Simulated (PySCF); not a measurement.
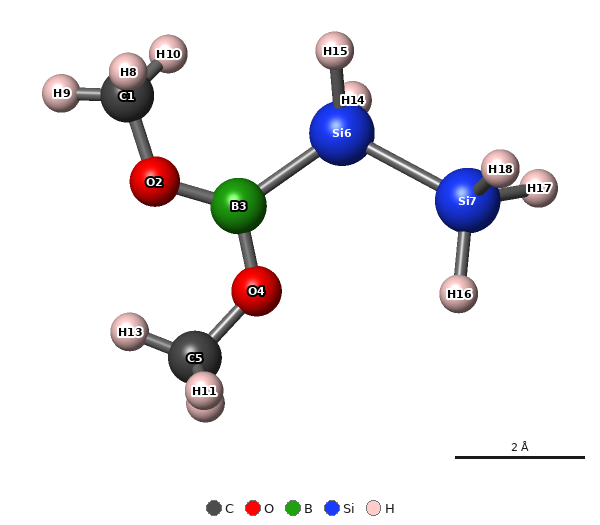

*The input geometry (ball-and-stick view, seen on its broad side; atoms are numbered from 1 in the order of the input).*

# Spin–spin coupling calculation of C2H11BO2Si2

C2H11BO2Si2, SMILES COB(OC)[SiH2][SiH3], computed with M06-2X/LANL2DZ indirect spin-spin coupling, non-relativistic, gas phase (PySCF 2.14.0).

The run did not end well. The geometry comes from this level: GFN2-xTB.

**Input file**
```
{"job": {"kind": "j", "xc": "M06-2X", "basis": "LANL2DZ", "scf": {"diis": false, "max_cycle": 57}}, "charge": 0, "multiplicity": 1}
C     -1.785746     2.094577     0.259657
O     -1.675118     0.698033     0.200860
B     -0.504192     0.033497     0.004157
O     -0.533429    -1.317775    -0.029144
C     -1.695658    -2.105211     0.124706
Si     1.307364     0.770511    -0.247432
Si     2.998524    -0.699543     0.313103
H     -1.641300     2.437969     1.288144
H     -2.790928     2.365424    -0.068029
H     -1.047173     2.585319    -0.380200
H     -1.628964    -2.648338     1.069979
H     -1.735432    -2.821785    -0.697988
H     -2.592245    -1.485199     0.120839
H      1.518435     1.246265    -1.632988
H      1.524295     2.034112     0.496593
H      2.539710    -2.080570     0.486493
H      4.068574    -0.755335    -0.687588
H      3.664524    -0.345631     1.572902
```

The first line tells a small driver script what to run in PySCF; the rest is the geometry in Å.

Machine: 1 CPU thread, shared host.

Command:
```bash
OMP_NUM_THREADS=1 python <driver script> task.json out
```

**What the program printed**
```
final grid: 138984 points
cycle   1  E = -265.5373734709  dE = -2.009e+00  |g| = 8.286e-01  |ddm| = 4.479e+00
cycle   2  E = -265.5528388178  dE = -1.547e-02  |g| = 9.681e-01  |ddm| = 1.770e+00
cycle   3  E = -265.4961143221  dE =  5.672e-02  |g| = 1.128e+00  |ddm| = 1.641e+00
cycle   4  E = -265.3354273420  dE =  1.607e-01  |g| = 1.453e+00  |ddm| = 1.902e+00
cycle   5  E = -265.1867305584  dE =  1.487e-01  |g| = 1.680e+00  |ddm| = 2.234e+00
cycle   6  E = -264.7657154492  dE =  4.210e-01  |g| = 2.208e+00  |ddm| = 2.973e+00
cycle   7  E = -264.4929129319  dE =  2.728e-01  |g| = 2.450e+00  |ddm| = 3.452e+00
cycle   8  E = -262.6685581860  dE =  1.824e+00  |g| = 3.647e+00  |ddm| = 6.378e+00
cycle   9  E = -257.8517371097  dE =  4.817e+00  |g| = 4.555e+00  |ddm| = 7.929e+00
cycle  10  E = -194.9986672430  dE =  6.285e+01  |g| = 7.129e+00  |ddm| = 5.557e+01
cycle  11  E = -183.0192789776  dE =  1.198e+01  |g| = 6.604e+00  |ddm| = 6.294e+01
cycle  12  E = -174.6012621602  dE =  8.418e+00  |g| = 5.809e+00  |ddm| = 5.324e+01
cycle  13  E = -181.5841379224  dE = -6.983e+00  |g| = 6.384e+00  |ddm| = 5.313e+01
cycle  14  E = -176.1939867899  dE =  5.390e+00  |g| = 5.784e+00  |ddm| = 5.226e+01
cycle  15  E = -181.3340757448  dE = -5.140e+00  |g| = 6.390e+00  |ddm| = 5.165e+01
cycle  16  E = -176.1754395711  dE =  5.159e+00  |g| = 5.908e+00  |ddm| = 5.222e+01
cycle  17  E = -181.2373425494  dE = -5.062e+00  |g| = 6.402e+00  |ddm| = 5.207e+01
cycle  18  E = -176.1684999965  dE =  5.069e+00  |g| = 5.944e+00  |ddm| = 5.196e+01
cycle  19  E = -181.2137903309  dE = -5.045e+00  |g| = 6.405e+00  |ddm| = 5.193e+01
cycle  20  E = -176.1668474540  dE =  5.047e+00  |g| = 5.951e+00  |ddm| = 5.190e+01
cycle  21  E = -181.2092000395  dE = -5.042e+00  |g| = 6.405e+00  |ddm| = 5.190e+01
cycle  22  E = -176.1665854384  dE =  5.043e+00  |g| = 5.952e+00  |ddm| = 5.189e+01
cycle  23  E = -181.2083549719  dE = -5.042e+00  |g| = 6.405e+00  |ddm| = 5.189e+01
cycle  24  E = -176.1665402632  dE =  5.042e+00  |g| = 5.952e+00  |ddm| = 5.189e+01
cycle  25  E = -181.2082008097  dE = -5.042e+00  |g| = 6.405e+00  |ddm| = 5.189e+01
cycle  26  E = -176.1665321379  dE =  5.042e+00  |g| = 5.952e+00  |ddm| = 5.189e+01
cycle  27  E = -181.2081727345  dE = -5.042e+00  |g| = 6.405e+00  |ddm| = 5.189e+01
cycle  28  E = -176.1665306628  dE =  5.042e+00  |g| = 5.952e+00  |ddm| = 5.189e+01
cycle  29  E = -181.2081676232  dE = -5.042e+00  |g| = 6.405e+00  |ddm| = 5.189e+01
cycle  30  E = -176.1665303944  dE =  5.042e+00  |g| = 5.952e+00  |ddm| = 5.189e+01
cycle  31  E = -181.2081666927  dE = -5.042e+00  |g| = 6.405e+00  |ddm| = 5.189e+01
cycle  32  E = -176.1665303456  dE =  5.042e+00  |g| = 5.952e+00  |ddm| = 5.189e+01
cycle  33  E = -181.2081665232  dE = -5.042e+00  |g| = 6.405e+00  |ddm| = 5.189e+01
cycle  34  E = -176.1665303367  dE =  5.042e+00  |g| = 5.952e+00  |ddm| = 5.189e+01
cycle  35  E = -181.2081664924  dE = -5.042e+00  |g| = 6.405e+00  |ddm| = 5.189e+01
cycle  36  E = -176.1665303351  dE =  5.042e+00  |g| = 5.952e+00  |ddm| = 5.189e+01
cycle  37  E = -181.2081664868  dE = -5.042e+00  |g| = 6.405e+00  |ddm| = 5.189e+01
cycle  38  E = -176.1665303348  dE =  5.042e+00  |g| = 5.952e+00  |ddm| = 5.189e+01
cycle  39  E = -181.2081664858  dE = -5.042e+00  |g| = 6.405e+00  |ddm| = 5.189e+01
cycle  40  E = -176.1665303347  dE =  5.042e+00  |g| = 5.952e+00  |ddm| = 5.189e+01
cycle  41  E = -181.2081664856  dE = -5.042e+00  |g| = 6.405e+00  |ddm| = 5.189e+01
cycle  42  E = -176.1665303347  dE =  5.042e+00  |g| = 5.952e+00  |ddm| = 5.189e+01
cycle  43  E = -181.2081664856  dE = -5.042e+00  |g| = 6.405e+00  |ddm| = 5.189e+01
cycle  44  E = -176.1665303347  dE =  5.042e+00  |g| = 5.952e+00  |ddm| = 5.189e+01
cycle  45  E = -181.2081664856  dE = -5.042e+00  |g| = 6.405e+00  |ddm| = 5.189e+01
cycle  46  E = -176.1665303347  dE =  5.042e+00  |g| = 5.952e+00  |ddm| = 5.189e+01
cycle  47  E = -181.2081664856  dE = -5.042e+00  |g| = 6.405e+00  |ddm| = 5.189e+01
cycle  48  E = -176.1665303347  dE =  5.042e+00  |g| = 5.952e+00  |ddm| = 5.189e+01
cycle  49  E = -181.2081664856  dE = -5.042e+00  |g| = 6.405e+00  |ddm| = 5.189e+01
cycle  50  E = -176.1665303347  dE =  5.042e+00  |g| = 5.952e+00  |ddm| = 5.189e+01
cycle  51  E = -181.2081664856  dE = -5.042e+00  |g| = 6.405e+00  |ddm| = 5.189e+01
cycle  52  E = -176.1665303347  dE =  5.042e+00  |g| = 5.952e+00  |ddm| = 5.189e+01
cycle  53  E = -181.2081664856  dE = -5.042e+00  |g| = 6.405e+00  |ddm| = 5.189e+01
cycle  54  E = -176.1665303347  dE =  5.042e+00  |g| = 5.952e+00  |ddm| = 5.189e+01
cycle  55  E = -181.2081664856  dE = -5.042e+00  |g| = 6.405e+00  |ddm| = 5.189e+01
cycle  56  E = -176.1665303347  dE =  5.042e+00  |g| = 5.952e+00  |ddm| = 5.189e+01
cycle  57  E = -181.2081664856  dE = -5.042e+00  |g| = 6.405e+00  |ddm| = 5.189e+01
SCF not converged, last energy = -181.2081664856
```

**What the run reported**

```tsv
quantity	value
outcome	not converged
total energy	−181.208166 hartree
HOMO	−82.64 eV
LUMO	−77.91 eV
dipole moment	284.69 D
wall time	52 s
peak memory	0.57 GiB
```

**Diagnosis**

Some settings of this run were drawn to be unusual or wrong. The run did not converge. At least one of its steps failed, so the values that rest on that step are not results.

Hardware: one thread of Intel Xeon Platinum 8375C. The machine was shared with other jobs.
